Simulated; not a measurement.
# Simulated STM of Ag(110)-(1x3)-F, longbridge site, part 2 of 3

Aim: Tersoff-Hamann images and vacuum spectra of Ag(110)-(1x3)-F, longbridge site.

Plane-wave DFT, PBE-D3(BJ), built-in PAW (the session's first sound run).

So far, work function, upper face (eV): step 2 (relaxation) 4.84.

### 3. Band densities for the images

This step: plane-wave DFT, PBE-D3(BJ), built-in PAW; Tersoff-Hamann images.

In the Tersoff-Hamann model the current follows the density of the states between the Fermi level and the bias, at the tip's place. That density is a faint tail, so the mesh is dense, empty bands are added and converged tightly, and narrow windows give the spectrum.

input.yaml

```yaml
crystal:
  lattice:
    - [12.27, 0.0, 0.0]
    - [0.0, 2.8920667351, 0.0]
    - [0.0, 0.0, 23.2841334701]
  atoms:
    - { symbol: Ag, position: [1.7e-09, 0.0, 0.3650554577] }
    - { symbol: Ag, position: [0.3333333317, 0.0, 0.3650554577] }
    - { symbol: Ag, position: [0.6666666667, 0.0, 0.3650554577] }
    - { symbol: Ag, position: [0.1666666667, 0.5, 0.4271592662] }
    - { symbol: Ag, position: [0.5000000017, 0.5, 0.4271592662] }
    - { symbol: Ag, position: [0.8333333317, 0.5, 0.4271592662] }
    - { symbol: Ag, position: [-0.0010216179, 0.0, 0.4900874466] }
    - { symbol: Ag, position: [0.3343549513, 0.0, 0.4900874466] }
    - { symbol: Ag, position: [0.6666666667, 0.0, 0.4887873736] }
    - { symbol: Ag, position: [0.1666666667, 0.5, 0.5506594577] }
    - { symbol: Ag, position: [0.5014278354, 0.5, 0.5531576919] }
    - { symbol: Ag, position: [0.8319054979, 0.5, 0.5531576919] }
    - { symbol: Ag, position: [-0.0079269987, 0.0, 0.6131123439] }
    - { symbol: Ag, position: [0.341260332, 0.0, 0.6131123439] }
    - { symbol: Ag, position: [0.6666666667, 0.0, 0.6122368066] }
    - { symbol: F, position: [0.1666666667, 0.0, 0.6457361377] }
kpoints:
  mp_grid: { grid: [6, 20, 1] }
hamiltonian:
  xc: pbe
  dispersion: d3bj
scf:
  occupations: { method: fermi_dirac, width: 0.05 }
  convergence: { dr2_threshold: 1.0e-09 }
  n_extra_bands: 31
efield:
  axis: 3
  dipole_correction: true
  ramp_position: 0.97
  ramp_width: 0.06
output:
  band_densities:
    - { e_range: [-0.05, 0] }
    - { e_range: [-0.4, 0] }
    - { e_range: [-1.2, 0] }
    - { e_range: [0, 0.05] }
    - { e_range: [0, 0.4] }
    - { e_range: [0, 1.2] }
    - { e_range: [-2.0, -1.8] }
    - { e_range: [-1.8, -1.6] }
    - { e_range: [-1.6, -1.4] }
    - { e_range: [-1.4, -1.2] }
    - { e_range: [-1.2, -1.0] }
    - { e_range: [-1.0, -0.8] }
    - { e_range: [-0.8, -0.6] }
    - { e_range: [-0.6, -0.4] }
    - { e_range: [-0.4, -0.2] }
    - { e_range: [-0.2, 0.0] }
    - { e_range: [0.0, 0.2] }
    - { e_range: [0.2, 0.4] }
    - { e_range: [0.4, 0.6] }
    - { e_range: [0.6, 0.8] }
    - { e_range: [0.8, 1.0] }
    - { e_range: [1.0, 1.2] }
    - { e_range: [1.2, 1.4] }
    - { e_range: [1.4, 1.6] }
    - { e_range: [1.6, 1.8] }
    - { e_range: [1.8, 2.0] }
  band_residual_tolerance: 0.0001
  dos: { projected: true, e_range: [-5, 4] }
  write_potential: true
  write_density: true
  volumetric_format: npy
basis:
  ecutwfc: "600 eV"
```

On the command line:

```sh
dft run input.yaml --threads 4 --pin off --max-ram 12288MiB --backend cpu --events-out ev --progress --plain --runs-dir out
```

Numbers of over 12 decimals in the logs are rounded to 6 here.

Output:

```text
[...]
Crystal: 16 atoms, lattice volume = 826.253 Å³
Basis set: ecut = 600 eV, 27539 PW (Γ)
Bands: 177, of which v1, the nominal top of the filled ones, is band 146 counted from 1 (145 counted from 0)
Symmetry: 4 space group operations
[...]
k-points: 44 of 120
[...]
SCF iter   1: F=—  HF=-114668.472391 eV  |F-HF|=—  |Δ(HF+E_count)|=         —  Δρ=1.35e-3  dr2=3.13e-2  ethr=1.77e-3  p=-0.132 e·Å  D=-2.89e-2 V/Å  ΔV_dip=0.67 eV  dr2_dipole=1.44e-4  V_vac-E_F(+/−)=4.74/4.07 eV  ⟨swp⟩=7.0  Hψ=31643  notcnv=0  defer=460
[...]
SCF iter  10: F=-114668.489239 eV  HF=-114668.489239 eV  |F-HF|=5.24e-10  |Δ(HF+E_count)|=  6.26e-10  Δρ=1.36e-7  dr2=1.89e-10  ethr=1.00e-12  p=-0.129 e·Å  D=-2.83e-2 V/Å  ΔV_dip=0.66 eV  dr2_dipole=9.97e-14  V_vac-E_F(+/−)=4.83/4.17 eV  ⟨swp⟩=24.9  Hψ=37913  notcnv=0
SCF 1 converged in 10 iterations: F = -114668.489239 eV  dr2 = 1.89e-10
[...]
WARN: The input density's exchange-correlation potential varies sharply where the density is thin. Do not read a vacuum level from v_tot or v_xc, or from such a field of the output density. On a cell that repeats whose density bears no net charge and no dipole along the vacuum's axis use v_es (v_loc + v_h of the components); under efield.dipole_correction with no amplitude use v_es + v_field, which holds any external [...]
SCF converged after 10 iterations
Free energy (F): -114668.489239 eV
[...]
Internal energy: -114668.453514 eV  (E = F + TS)
E sigma→0 (E₀):  -114668.471377 eV
Entropy (-TS):   -0.035725 eV (-2.233 meV/atom)
Fermi energy:    2.364004 eV
Dipole field:    D = -0.028302 V/Å  (p = -0.129234 e·Å, saw-weighted, corrected)
Work function:   Φ+ = 4.8288 eV   Φ− = 4.1697 eV
[...]
--- Band table (eV; the first three rows and the last of 44) ---
  k-point 0: bands = [... 142 lower, -0.2598, 0.2685, 0.2689, 0.9805, 1.0354, 1.3766, 1.7415, 2.2718, ... 27 higher]
  k-point 1: bands = [... 142 lower, -0.1591, 0.2108, 0.3411, 1.0324, 1.1382, 1.4661, 1.8303, 2.3466, ... 27 higher]
  k-point 2: bands = [... 142 lower, 0.0604, 0.1232, 0.4803, 1.1812, 1.4045, 1.7068, 2.0714, 2.5538, ... 27 higher]
  k-point 43: bands = [... 142 lower, 2.4599, 2.9608, 3.2226, 3.5000, 3.7021, 3.8676, 3.9934, 4.8218, ... 27 higher]
--- Band densities, each state counted as filled ---
  window                                       electrons  max residual (eV)  cut levels
  e_range: [-0.05, 0]                           0.233333             2.6e-6           0
  e_range: [-0.4, 0]                            1.650000             2.6e-6           0
  e_range: [-1.2, 0]                            4.766667             2.6e-6           0
  e_range: [0, 0.05]                            0.200000             2.6e-6           0
  e_range: [0, 0.4]                             1.800000             1.6e-5           0
  e_range: [0, 1.2]                             5.483333             4.8e-5           0
  e_range: [-2, -1.8]                           1.166667             2.2e-6           0
  e_range: [-1.8, -1.6]                         0.550000             7.9e-7           0
  e_range: [-1.6, -1.4]                         0.766667             9.0e-7           0
  e_range: [-1.4, -1.2]                         0.800000             8.2e-7           0
  e_range: [-1.2, -1]                           1.000000             2.1e-6           0
  e_range: [-1, -0.8]                           0.850000             8.5e-7           0
  e_range: [-0.8, -0.6]                         0.683333             2.2e-6           0
  e_range: [-0.6, -0.4]                         0.583333             8.0e-7           0
  e_range: [-0.4, -0.2]                         0.933333             2.0e-6           0
  e_range: [-0.2, 0]                            0.716667             2.6e-6           0
  e_range: [0, 0.2]                             0.900000             1.6e-5           0
  e_range: [0.2, 0.4]                           0.900000             1.5e-5           0
  e_range: [0.4, 0.6]                           0.716667             1.5e-5           0
  e_range: [0.6, 0.8]                           0.883333             4.8e-5           0
  e_range: [0.8, 1]                             1.083333             4.8e-5           0
  e_range: [1, 1.2]                             1.000000             4.5e-5           0
  e_range: [1.2, 1.4]                           1.216667             3.9e-5           0
  e_range: [1.4, 1.6]                           0.816667             3.4e-5           0
  e_range: [1.6, 1.8]                           1.316667             3.3e-5           0
  e_range: [1.8, 2]                             0.933333             2.8e-5           0
```

Elapsed: 9.3 min, on 4 threads of Arm Neoverse V1, shared host; peak memory 8.8 GiB.

The column dr2 measures how far the density is from self-consistency, as an energy; F and HF (Harris–Foulkes) agree once it is small.

This step gave:

- energy at zero smearing: -114668.4714 eV
- work function, upper face: 4.829 eV
- work function, lower face: 4.170 eV
- dipole along the normal: -0.1292 e·Å
- decay constant at -0.05 V: 1.219 Å⁻¹
- decay constant at -0.4 V: 1.249 Å⁻¹
- decay constant at -1.2 V: 1.259 Å⁻¹
- decay constant at +0.05 V: 1.258 Å⁻¹
- decay constant at +0.4 V: 1.249 Å⁻¹
- decay constant at +1.2 V: 1.048 Å⁻¹
- step between the vacuum levels: 0.6590 eV

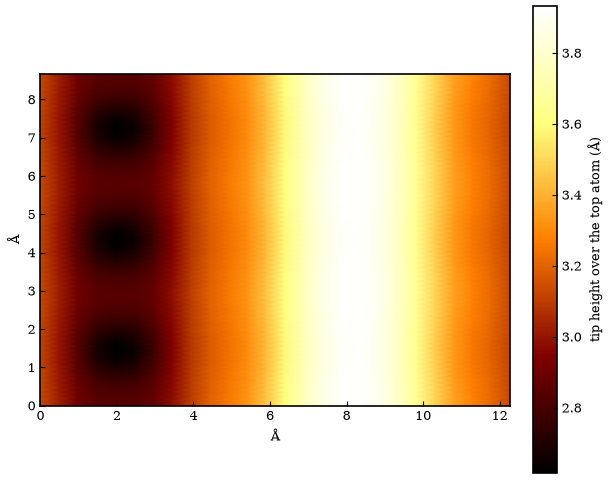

Tip height over the top atom over a1 and a2. Constant current at the density 2.268e-07 e/Å^3, sample bias +0.05 V. The cell is repeated, with its origin at the lower left corner.

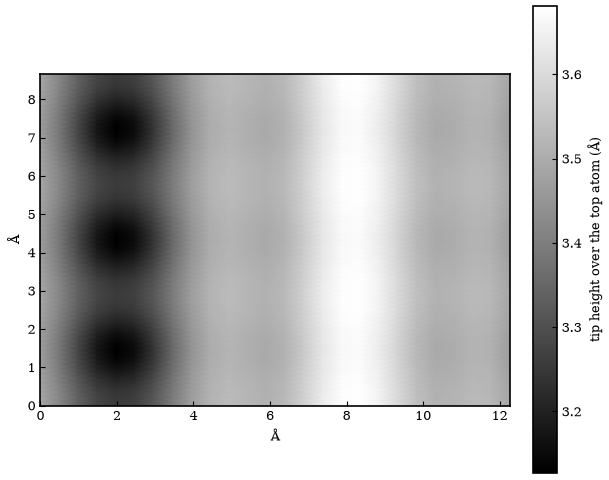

Tip height over the top atom over a1 and a2. Constant current at the density 2.227e-06 e/Å^3, sample bias +0.4 V. The cell is repeated, with its origin at the lower left corner.

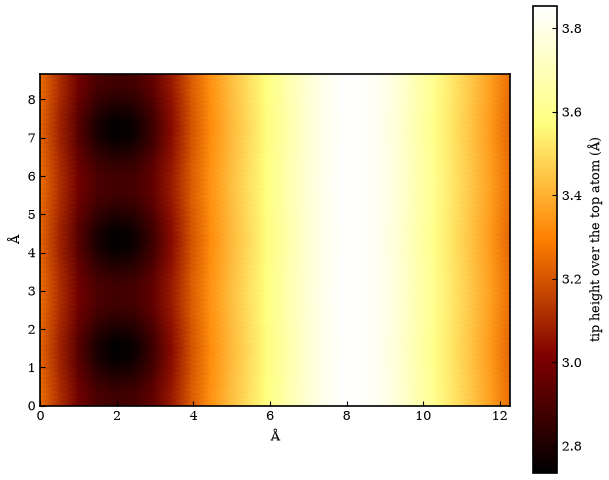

Tip height over the top atom over a1 and a2. Constant current at the density 2.569e-05 e/Å^3, sample bias +1.2 V. The cell is repeated, with its origin at the lower left corner.

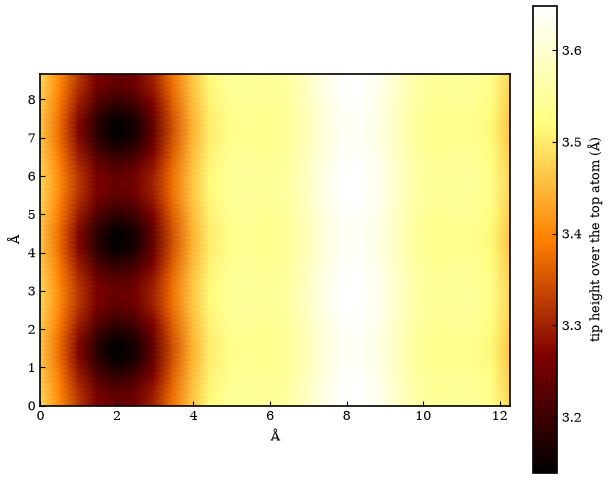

Tip height over the top atom over a1 and a2. Constant current at the density 6.696e-06 e/Å^3, sample bias -1.2 V. The cell is repeated, with its origin at the lower left corner.

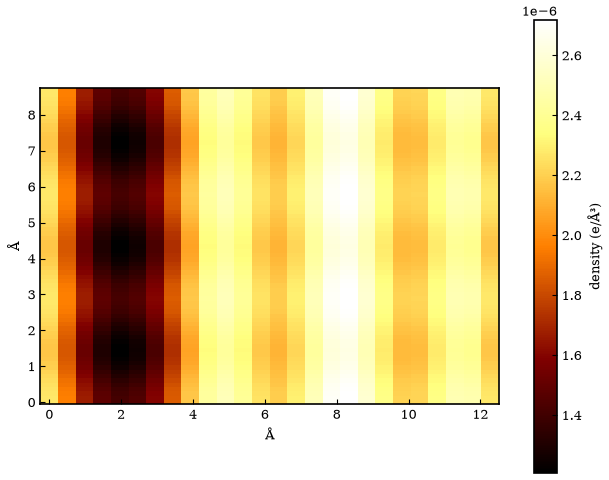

Density over a1 and a2. Constant height 3.5 Å over the top atom, sample bias -0.4 V. The cell is repeated, with its origin at the lower left corner.

Local density of states 4 A over the top atom against energy, zero at the Fermi level; values in e/(Å³ eV):

```
energy (eV)  mean over the cell  over F (atom 16)  over Ag (atom 13)
      -1.90              2.1e-7            6.6e-7             2.0e-7
      -1.70              2.1e-7            3.1e-7             1.3e-7
      -1.50              3.2e-7            3.3e-7             1.5e-7
      -1.30              2.4e-6            6.2e-7             1.3e-6
      -1.10              2.0e-6            7.9e-7             1.5e-6
      -0.90              2.0e-6            9.5e-7             1.8e-6
      -0.70              1.1e-6            4.6e-7             8.9e-7
      -0.50              1.3e-6            8.4e-7             1.4e-6
      -0.30              1.9e-6            1.1e-6             2.0e-6
      -0.10              1.2e-6            9.8e-7             1.2e-6
      -0.03              2.0e-6            2.1e-6             2.1e-6
       0.03              1.3e-6            2.7e-7             4.8e-7
       0.10              1.4e-6            9.3e-7             1.3e-6
       0.30              1.8e-6            8.6e-7             1.7e-6
       0.50              2.1e-6            1.2e-6             1.2e-6
       0.70              5.0e-6            1.3e-6             2.3e-6
       0.90              1.9e-5            3.1e-6             8.6e-6
       1.10              1.6e-5            3.2e-6             9.9e-6
       1.30              1.8e-5            5.3e-6             1.2e-5
       1.50              2.1e-5            9.4e-6             2.0e-5
       1.70              2.8e-5            1.7e-5             2.7e-5
       1.90              2.5e-5            2.4e-5             3.0e-5
```

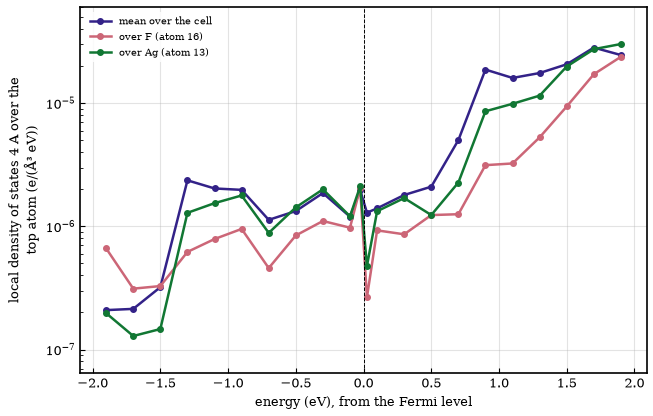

Local density of states 4 A over the top atom against energy.

States from -0.05 to 0 eV. Planar mean of the window's density against height over the top atom:

```
height over the top atom (Å)  planar mean of the window's density (e/Å³)
                        1.50                                      3.3e-5
                        1.75                                      2.0e-5
                        2.00                                      1.1e-5
                        2.25                                      6.4e-6
                        2.50                                      3.6e-6
                        2.75                                      2.0e-6
                        3.00                                      1.1e-6
                        3.25                                      6.1e-7
                        3.50                                      3.3e-7
                        3.75                                      1.8e-7
                        4.00                                      9.9e-8
                        4.25                                      5.3e-8
                        4.50                                      2.9e-8
                        4.75                                      1.6e-8
                        5.00                                      8.5e-9
                        5.25                                      4.6e-9
                        5.50                                      2.5e-9
                        5.75                                      1.4e-9
                        6.00                                     7.4e-10
                        6.25                                     4.1e-10
                        6.50                                     2.3e-10
                        6.75                                     1.4e-10
```

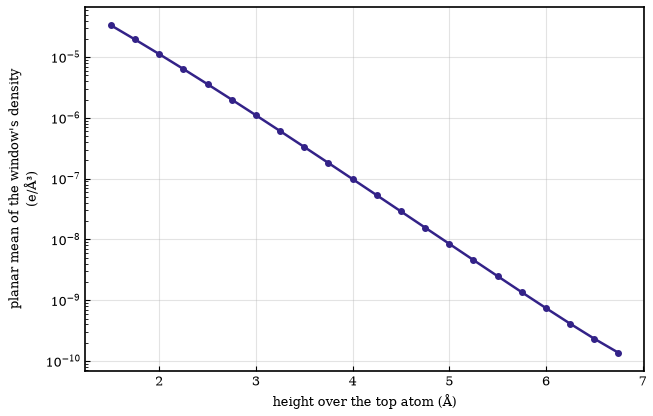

Planar mean of the window's density, plotted against height over the top atom.

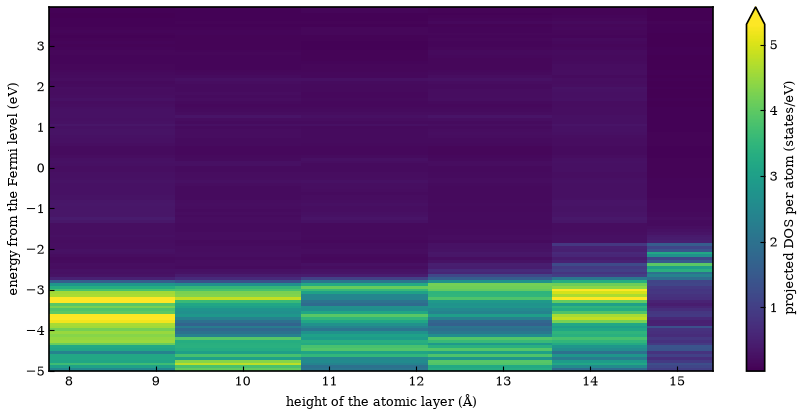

Projected DOS per atom over height of the atomic layer and energy from the Fermi level. Layers: Ag3 Ag3 Ag3 Ag3 Ag3 F from below.

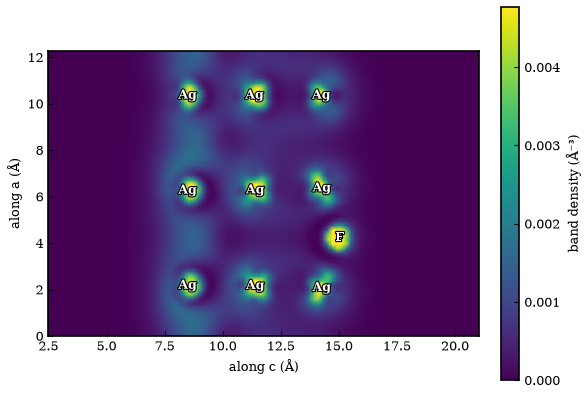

Band density in the ca plane at fractional y = 0.000, with atoms of Ag and F within 0.2 Å of it. The map starts off the cell's origin, so that atoms lie inside it. The far vacuum is left out of the map.

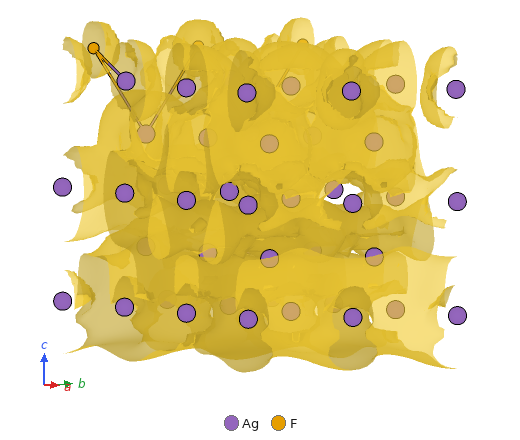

Surface of band density = 6.1e-4 Å⁻³, which holds about 70 % of the integral of its size. 1×2×1 cells are drawn. Bonds to atoms that aren't drawn are left out.

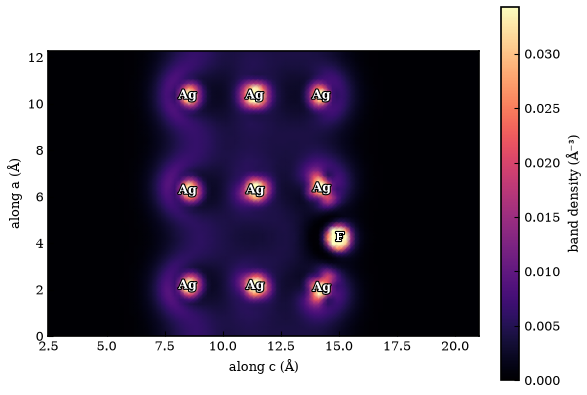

Band density in the ca plane at fractional y = 0.000, with atoms of Ag and F within 0.2 Å of it. The map starts off the cell's origin, so that atoms lie inside it. The far vacuum is left out of the map.

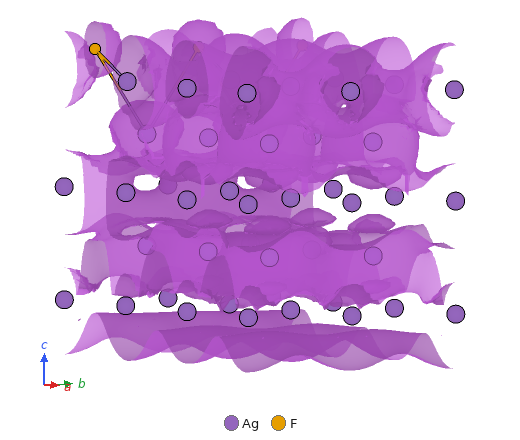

Surface of band density = 0.0044 Å⁻³, which holds about 70 % of the integral of its size. 1×2×1 cells are drawn. Bonds to atoms that aren't drawn are left out.

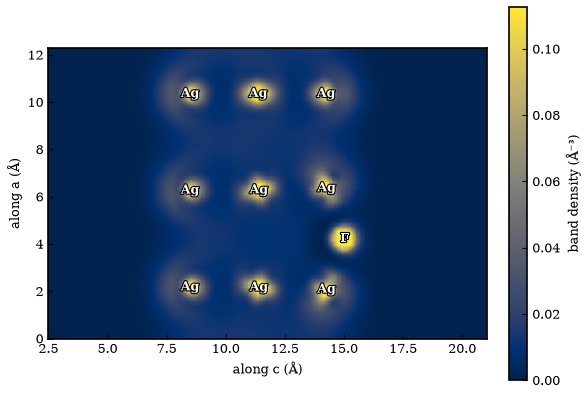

Band density in the ca plane at fractional y = 0.000, with atoms of Ag and F within 0.2 Å of it. The map starts off the cell's origin, so that atoms lie inside it. The far vacuum is left out of the map.

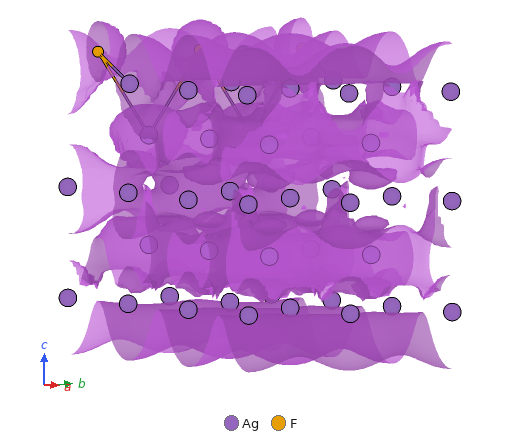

Surface of band density = 0.012 Å⁻³, which holds about 70 % of the integral of its size. 1×2×1 cells are drawn. Bonds to atoms that aren't drawn are left out.

By hand: a state at energy E under a flat barrier decays with κ = 0.512 √(barrier in eV) Å⁻¹. For the window at +0.05 V the mean barrier is 4.83 − (+0.03) = 4.80 eV, so κ = 1.12 Å⁻¹ for states at the zone centre; the fit gives 1.26 Å⁻¹. It is larger, as for states with momentum along the surface, which decay faster.

Over the biases and setpoints the corrugation runs from 0.31 to 1.3 Å.

(Continued in part 3 of 3.)

[Logs are printed without paths, hosts, clocks, repeated set-up lines and the standing remarks that a program may print on its own settings, such as how far it seeks lower states.]

[Hosts, paths, dates, database ids (printed as entryN), source tags and the programs' standing remarks are cut or masked in the printed files.]
